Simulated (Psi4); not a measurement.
# Run report: SF$_{2}$, excited-state calculation

System: SF$_{2}$ (sulfur difluoride).
Method: TDA (wB97X)/cc-pVQZ-DK, RKS, sfX2C (Psi4 1.11).

The geometry comes from this level: GFN2-xTB.

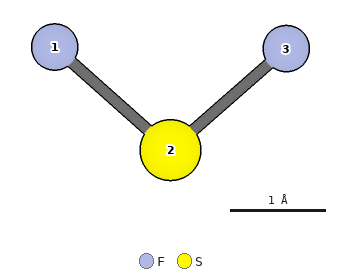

**Figure 1.** The structure (ball-and-stick view, seen on its broad side; atoms are numbered from 1 in the order of the input).

### Input (f2s.inp)
```python
memory 1600 mb

molecule mol {
  0 1
  F      0.454740     1.131520     0.375070
  S     -0.626960     0.131720    -0.328340
  F      0.172220    -1.263230    -0.046730
  symmetry c1
}

set globals {
  basis cc-pVQZ-DK
  puream true
  scf_type df
  dft_radial_points 99
  dft_spherical_points 590
  save_jk true
  relativistic x2c
}

from psi4.driver.procrouting.response.scf_response import tdscf_excitations
result, w = energy("wb97x", return_wfn=True)
states = tdscf_excitations(w, states=4, tda=True)
print_variables()
```

Launch command:
```bash
psi4 -n 1 f2s.inp f2s.out
```

### The program's output
```
Psi4 1.11 release

Relativistic analytic gradients are not implemented yet, re-routing to finite differences.

   => Loading Basis Set <=

    Name: CC-PVQZ-DK
    Role: ORBITAL
    Keyword: BASIS

         ---------------------------------------------------------
                                   SCF
                              RKS Reference
                        1 Threads,   1525 MiB Core
         ---------------------------------------------------------

  ==> Geometry <==

    Molecular point group: c1
    Full point group: Cs

    Geometry (in Angstrom), charge = 0, multiplicity = 1:

       Center              X                  Y                   Z               Mass
    ------------   -----------------  -----------------  -----------------  -----------------
         F            0.710168423972     1.112385517047     0.000000000000    18.998403162730
         S           -0.576409069980     0.107806545459    -0.000000000000    31.972071174400
         F            0.259860038585    -1.293811214509     0.000000000000    18.998403162730

  Running in c1 symmetry.

  Rotational constants: A =      0.83267  B =      0.29614  C =      0.21845 [cm^-1]
  Rotational constants: A =  24962.88389  B =   8878.05183  C =   6548.92580 [MHz]
  Nuclear repulsion =  110.880898127985262

  Charge       = 0
  Multiplicity = 1
  Electrons    = 34
  Nalpha       = 17
  Nbeta        = 17

  ==> Algorithm <==

  SCF Algorithm Type is DF.
  DIIS enabled.
  MOM disabled.
  Fractional occupation disabled.
  Guess Type is SAD.
  Energy threshold   = 1.00e-06
  Density threshold  = 1.00e-06
  Integral threshold = 1.00e-12

  ==> Primary Basis <==

  Basis Set: CC-PVQZ-DK
    Blend: CC-PVQZ-DK
    Number of shells: 47
    Number of basis functions: 169
    Number of Cartesian functions: 214
    Spherical Harmonics?: true
    Max angular momentum: 4

  ==> DFT Potential <==

   => LibXC <=

    Version 7.1.2

   => Composite Functional: WB97X <=

    wB97X Hyb-GGA Exchange-Correlation Functional

    Deriv               =              1
    GGA                 =           TRUE
    Meta                =          FALSE

    Exchange Hybrid     =           TRUE
    MP2 Hybrid          =          FALSE

   => Exchange-Correlation Functionals <=

    1.0000   wB97X range-separated functional

   => Exact (HF) Exchange <=

    0.8423            HF,LR [omega = 0.3000]
    0.1577               HF

   => LibXC Density Thresholds  <==

    XC_HYB_GGA_XC_WB97X:  1.00E-14

   => Molecular Quadrature <=

    Radial Scheme          =       TREUTLER
    Pruning Scheme         =           NONE
    Nuclear Scheme         =       TREUTLER

    Blocking Scheme        =         OCTREE
    BS radius alpha        =              1
    Pruning alpha          =              1
    Radial Points          =             99
    Spherical Points       =            590
    Total Points           =         169134
    Total Blocks           =           1321
    Max Points             =            256
    Max Functions          =            169
    Weights Tolerance      =       1.00E-15

   => Loading Basis Set <=

    Name: (CC-PVQZ-DK AUX)
    Role: JKFIT
    Keyword: DF_BASIS_SCF

   => Loading Basis Set <=

    Name: (CC-PVQZ-DK AUX)
    Role: DECON
    Keyword: BASIS_RELATIVISTIC

  ==> Integral Setup <==

  DFHelper Memory: AOs need 0.181 GiB; user supplied 0.503 GiB.
  SCF_SUBTYPE=INCORE selected. In-core MEM_DF algorithm will be used.
  Using in-core AOs.

  ==> MemDFJK: Density-Fitted J/K Matrices <==

    J tasked:                   Yes
    K tasked:                   Yes
    wK tasked:                  Yes
    Omega:                3.000E-01
    Memory [MiB]:               514
    Algorithm:                 Core
    Schwarz Cutoff:           1E-12
    Mask sparsity (%):       3.0601
    Fitting Condition:        1E-10

   => Auxiliary Basis Set <=

  Basis Set: (CC-PVQZ-DK AUX)
    Blend: DEF2-UNIVERSAL-JKFIT
    Number of shells: 88
    Number of basis functions: 282
    Number of Cartesian functions: 341
    Spherical Harmonics?: true
    Max angular momentum: 4

  Cached 100.0% of DFT collocation blocks in 0.615 [GiB].

 OEINTS: Using relativistic (X2C) overlap, kinetic, and potential integrals.
         ------------------------------------------------------------
         Spin-Free X2C Integrals at the One-Electron Level (SFX2C-1e)
         ------------------------------------------------------------

  ==> X2C Options <==

    Computational Basis: CC-PVQZ-DK
    X2C Basis: (CC-PVQZ-DK AUX)
    The X2C Hamiltonian will be computed in the X2C Basis

    Comparing only 169 out of 223 elements of H_Dirac

    The 1-norm of |H_X2C - H_Dirac| is: 106.897492365720

    WARNING: The X2C and Dirac Hamiltonians have substatially different eigenvalues!
             This is probably caused by the recontraction of the basis set.

  Minimum eigenvalue in the overlap matrix is 6.8981682092E-04.
  Reciprocal condition number of the overlap matrix is 1.4693776778E-04.
    Using symmetric orthogonalization.

  ==> Pre-Iterations <==

  SCF Guess: Superposition of Atomic Densities via on-the-fly atomic UHF (no occupation information).

   -------------------------
    Irrep   Nso     Nmo
   -------------------------
     A        169     169
   -------------------------
    Total     169     169
   -------------------------

  ==> Iterations <==

                           Total Energy        Delta E     RMS |[F,P]|

   @DF-RKS iter SAD:  -598.70992272155536   -5.98710e+02   0.00000e+00
   @DF-RKS iter   1:  -599.10681051982499   -3.96888e-01   2.59530e-03 DIIS/ADIIS
   @DF-RKS iter   2:  -599.10821896080267   -1.40844e-03   2.69000e-03 DIIS/ADIIS
   @DF-RKS iter   3:  -599.16196265597978   -5.37437e-02   3.82469e-04 DIIS/ADIIS
   @DF-RKS iter   4:  -599.16310336232300   -1.14071e-03   4.11082e-05 DIIS
   @DF-RKS iter   5:  -599.16315050154606   -4.71392e-05   1.24096e-05 DIIS
   @DF-RKS iter   6:  -599.16315338152208   -2.87998e-06   3.01977e-06 DIIS
   @DF-RKS iter   7:  -599.16315364638854   -2.64866e-07   6.37433e-07 DIIS
  Energy and wave function converged.

  ==> Post-Iterations <==

   Electrons on quadrature grid:
      Ntotal   =   34.0000005111 ; deviation = 5.111e-07

    Orbital Energies [Eh]
    ---------------------

    Doubly Occupied:

       1A    -89.292376     2A    -24.802387     3A    -24.802290
       4A     -8.216655     5A     -6.138256     6A     -6.133664
       7A     -6.117894     8A     -1.382687     9A     -1.344289
      10A     -0.871146    11A     -0.670496    12A     -0.634400
      13A     -0.617397    14A     -0.570153    15A     -0.553054
      16A     -0.540876    17A     -0.365949

    Virtual:

      18A      0.008216    19A      0.047468    20A      0.254585
      21A      0.266145    22A      0.283987    23A      0.285144
      24A      0.381510    25A      0.382870    26A      0.401588
      27A      0.434645    28A      0.464323    29A      0.616702
      30A      0.666210    31A      0.695912    32A      0.696548
      33A      0.721964    34A      0.776264    35A      1.004999
      36A      1.015526    37A      1.024652    38A      1.061095
      39A      1.064584    40A      1.079854    41A      1.104635
      42A      1.149353    43A      1.160256    44A      1.212103
      45A      1.237057    46A      1.260448    47A      1.281398
      48A      1.338636    49A      1.352489    50A      1.428177
      51A      1.490232    52A      1.598951    53A      1.609518
      54A      1.705924    55A      1.795298    56A      1.991089
      57A      2.007456    58A      2.030016    59A      2.033527
      60A      2.103023    61A      2.145655    62A      2.197698
      63A      2.867301    64A      2.880804    65A      2.893251
      66A      2.908942    67A      2.972903    68A      2.978089
      69A      2.991358    70A      3.020465    71A      3.044501
      72A      3.081864    73A      3.103305    74A      3.110279
      75A      3.144520    76A      3.148828    77A      3.177166
      78A      3.206535    79A      3.216123    80A      3.230633
      81A      3.247306    82A      3.424593    83A      3.483128
      84A      3.607158    85A      3.626995    86A      3.671577
      87A      3.738327    88A      4.242184    89A      4.243815
      90A      4.246894    91A      4.254162    92A      4.289575
      93A      4.375494    94A      4.393087    95A      4.507444
      96A      4.532668    97A      4.554735    98A      4.569017
      99A      4.660243   100A      4.763911   101A      4.815584
     102A      4.882894   103A      4.942865   104A      4.984377
     105A      5.086051   106A      5.092080   107A      5.161999
     108A      5.177015   109A      5.250215   110A      5.257314
     111A      5.743594   112A      5.778271   113A      5.782124
     114A      5.831509   115A      5.857893   116A      5.870627
     117A      6.658737   118A      6.834289   119A     11.440017
     120A     11.440887   121A     11.442771   122A     11.451192
     123A     11.455242   124A     11.466424   125A     11.466452
     126A     11.466530   127A     11.466653   128A     11.480689
     129A     11.486906   130A     11.493207   131A     11.522136
     132A     11.558962   133A     11.561931   134A     11.567378
     135A     11.581461   136A     11.612894   137A     12.311511
     138A     12.312494   139A     12.347818   140A     12.352317
     141A     13.340369   142A     13.411978   143A     14.589724
     144A     14.592384   145A     14.595301   146A     14.597328
     147A     14.652293   148A     14.658966   149A     14.717655
     150A     14.740409   151A     14.916839   152A     14.941981
     153A     14.948843   154A     15.010168   155A     15.150721
     156A     15.279371   157A     15.824738   158A     15.845810
     159A     15.873990   160A     15.888404   161A     16.135105
     162A     16.148173   163A     16.162044   164A     16.247511
     165A     16.266500   166A     16.289236   167A     17.500595
     168A     52.096927   169A     52.105728

    Final Occupation by Irrep:
              A
    DOCC [    17 ]
    NA   [    17 ]
    NB   [    17 ]

  @DF-RKS Final Energy:  -599.16315364638854

   => Energetics <=

    Nuclear Repulsion Energy =            110.8808981279852617
    One-Electron Energy =               -1050.2852831073087145
    Two-Electron Energy =                 375.1660416478356410
    DFT Exchange-Correlation Energy =     -34.9248103149007321
    Empirical Dispersion Energy =           0.0000000000000000
    VV10 Nonlocal Energy =                  0.0000000000000000
    Total Energy =                       -599.1631536463885368

Computation Completed

Properties will be evaluated at   0.000000,   0.000000,   0.000000 [a0]

Properties computed using the SCF density matrix

 Multipole Moments:

 ------------------------------------------------------------------------------------
     Multipole            Electronic (a.u.)      Nuclear  (a.u.)        Total (a.u.)
 ------------------------------------------------------------------------------------

 L = 1.  Multiply by 2.5417464519 to convert [e a0] to [Debye]
 Dipole X            :          0.4091563           -0.9302913           -0.5211350
 Dipole Y            :         -0.0767329            0.1739936            0.0972607
 Dipole Z            :         -0.0000000           -0.0000000           -0.0000000
 Magnitude           :                                                    0.5301333

 ------------------------------------------------------------------------------------

	total time  =          8 seconds =       0.13 minutes

******************************************************************************************
**********                               WARNING                                **********
**********       The names of excited state variables changed between 1.5       **********
**********     and 1.6. For a quick solution, remove the symmetry specifier     **********
**********   from the variable name. For full details, see 'Notes on Psivars'   **********
**********                        in the documentation.                         **********
******************************************************************************************

         ---------------------------------------------------------
                         TDSCF excitation energies
         ---------------------------------------------------------

  ==> Options <==

     Residual threshold  : 1.0000e-04
     Initial guess       : denominators
     Reference           : RHF
     Solver type         : TDA (Davidson)

  ==> Requested Excitations <==

      4 singlet states with A symmetry

  ==> Seeking the lowest 4 singlet states with A symmetry

                         Generalized Davidson Solver

  ==> Options <==

    Max number of iterations        = 60
    Eigenvector tolerance           = 1.0000e-04
    Max number of expansion vectors = 800

  => Iterations <=
                           Max[D[value]]     Max[|R|]   # vectors
  DavidsonSolver iter   1:   3.39029e-01  1.20095e-01     16
  DavidsonSolver iter   2:   1.07322e-02  3.81714e-02     20
  DavidsonSolver iter   3:   1.04539e-03  1.30690e-02     24
  DavidsonSolver iter   4:   2.59571e-04  8.08144e-03     28
  DavidsonSolver iter   5:   1.96052e-05  1.51844e-03     32
  DavidsonSolver iter   6:   1.14770e-06  4.16500e-04     34
  DavidsonSolver iter   7:   1.01914e-07  1.29400e-04     36
  DavidsonSolver iter   8:   8.22821e-09  9.24264e-05     38      Converged

******************************************************************************************
**********                               WARNING                                **********
**********  Length-gauge rotatory strengths are **NOT** gauge-origin invariant  **********
******************************************************************************************

                                    Excitation Energy         Total Energy        Oscillator Strength             Rotatory Strength
     #   Sym: GS->ES (Trans)        au              eV              au          au (length)    au (velocity)    au (length)    au (velocity)
    ---- -------------------- --------------- --------------- --------------- --------------- --------------- --------------- ---------------
     1        A->A (1 A)       0.12040         3.27623        -599.04275       0.0000          0.0000         -0.0000          0.0000
     2        A->A (1 A)       0.17718         4.82144        -598.98597       0.0078          0.0711         -0.0000          0.0000
     3        A->A (1 A)       0.32357         8.80481        -598.83958       0.0048          0.0015         -0.0000         -0.0000
     4        A->A (1 A)       0.32750         8.91182        -598.83565       0.0339          0.0000          0.0000          0.0000

Contributing excitations
Only contributions with abs(coeff) > 1.00e-01 will be printed:

Excited State    1 (1 A):   0.12040 au   378.44 nm f = 0.0000
  Sums of squares: Xssq =  1.000000e+00
     17a  ->  18a    -0.995631 (99.128%)

Excited State    2 (1 A):   0.17718 au   257.15 nm f = 0.0078
  Sums of squares: Xssq =  1.000000e+00
     17a  ->  19a     0.990155 (98.041%)

Excited State    3 (1 A):   0.32357 au   140.81 nm f = 0.0048
  Sums of squares: Xssq =  1.000000e+00
     12a  ->  19a     0.133365 ( 1.779%)
     15a  ->  18a     0.983160 (96.660%)

Excited State    4 (1 A):   0.32750 au   139.12 nm f = 0.0339
  Sums of squares: Xssq =  1.000000e+00
     12a  ->  18a    -0.111749 ( 1.249%)
     15a  ->  19a    -0.566354 (32.076%)
     16a  ->  18a     0.797697 (63.632%)
     17a  ->  25a     0.111598 ( 1.245%)

******************************************************************************************
**********                               WARNING                                **********
**********       The names of excited state variables changed between 1.5       **********
**********     and 1.6. For a quick solution, remove the symmetry specifier     **********
**********   from the variable name. For full details, see 'Notes on Psivars'   **********
**********                        in the documentation.                         **********
******************************************************************************************

  Variable Map:
  ----------------------------------------------------------------------------
  "CURRENT ENERGY"              =>    -599.163153646389
  "CURRENT REFERENCE ENERGY"    =>    -599.163153646389
  "DD SOLVATION ENERGY"         =>       0.000000000000
  "DFT FUNCTIONAL TOTAL ENERGY" =>    -599.163153646389
  "DFT TOTAL ENERGY"            =>    -599.163153646389
  "DFT VV10 ENERGY"             =>       0.000000000000
  "DFT XC ENERGY"               =>     -34.924810314901
  "GRID ELECTRONS ALPHA"        =>      17.000000255529
  "GRID ELECTRONS BETA"         =>      17.000000255529
  "GRID ELECTRONS TOTAL"        =>      34.000000511058
  "NUCLEAR REPULSION ENERGY"    =>     110.880898127985
  "ONE-ELECTRON ENERGY"         =>   -1050.285283107309
  "PCM POLARIZATION ENERGY"     =>       0.000000000000
  "PE ENERGY"                   =>       0.000000000000
  "SCF ITERATION ENERGY"        =>    -599.163153646389
  "SCF ITERATIONS"              =>       7.000000000000
  "SCF TOTAL ENERGY"            =>    -599.163153646389
  "TWO-ELECTRON ENERGY"         =>     375.166041647836
  "XC GRID RADIAL POINTS"       =>      99.000000000000
  "XC GRID SPHERICAL POINTS"    =>     590.000000000000
  "XC GRID TOTAL POINTS"        =>  169134.000000000000

  Array Variable Map:
  ----------------------------------------------------------------------------
  "CURRENT DIPOLE"              =>      -0.521134974745 ... -0.000000000000 1 by 3
  "SCF DIPOLE"                  =>      -0.521134974745 ... -0.000000000000 1 by 3
  "SCF TOTAL ENERGIES"          =>    -598.709922721555 ... -599.163153646389 1 by 8

    Psi4 run time: 0:00:35.27
```

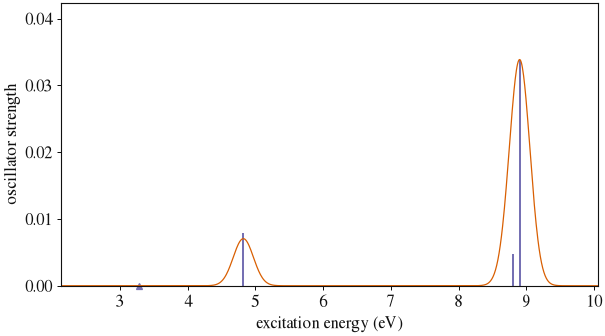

**Figure 2.** Computed excitations as sticks (degenerate states added up, dark ones marked on the axis), with a Gaussian envelope of 0.35 eV full width at half maximum, scaled to the tallest. Of the 4 states the lowest lies at 3.28 eV (f = 0.000); the strongest line is at 8.91 eV, or 139 nm (f = 0.034).

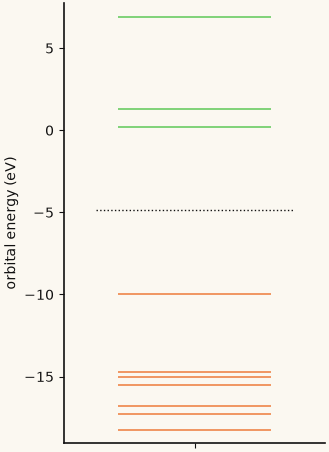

**Figure 3.** Orbital energies near the frontier; the dotted line parts filled from empty levels, and levels within 0.02 eV of each other stand side by side. Highest filled −9.96 eV, lowest empty 0.22 eV, 10.18 eV apart.

### Key numbers

| quantity | value |
| --- | --- |
| outcome | converged |
| total energy | −599.163154 hartree |
| basis functions | 169 |
| HOMO | −9.96 eV |
| LUMO | 0.22 eV |
| dipole moment | 1.35 D |
| lowest excitation | 3.28 eV |
| hardware | 1 thread of Intel Xeon (Sapphire Rapids), 16 GiB of memory available, shared host |
| wall time | 37 s |
| peak memory | 1.1 GiB |
